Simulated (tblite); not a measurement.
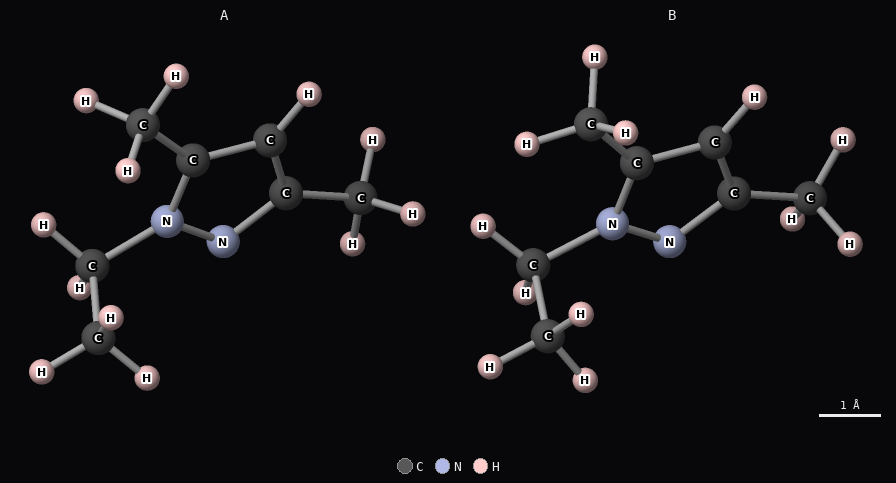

Two geometries of C7H12N2, drawn at one scale. One is the start of a relaxation, the other its converged end. A ball-and-stick model, seen at a tilt.

The calculation used GFN2-xTB geometry optimisation, gas phase (tblite). 

Which geometry has the lower energy?

Answer. Structure A is the relaxed one. The largest move after the best rigid fit is that of an H atom, 1.04 Å. Largest moves by element: H 1.04 Å, C 0.14 Å, N 0.07 Å. Some distances before and after: C–N 1.473 → 1.437 Å, C–H 1.125 → 1.089 Å, C–C 1.371 → 1.406 Å, C–N 1.346 → 1.321 Å. Among the angles between lasting bonds that change: C–C–N 102.9° → 111.6°, H–C–H 115.1° → 109.1°, C–C–C 125.1° → 130.4°. Groups turn about C–C by about 55°, C–C by about 30°. The energy falls by 44.1 kJ/mol in 175 geometry steps.

The GFN2-xTB geometry optimisation behind this (21 atoms in its input) took 0.9 s of wall time on one thread of Intel Xeon 6975P-C, with a peak memory of 0.18 GiB. The host was shared with other jobs.
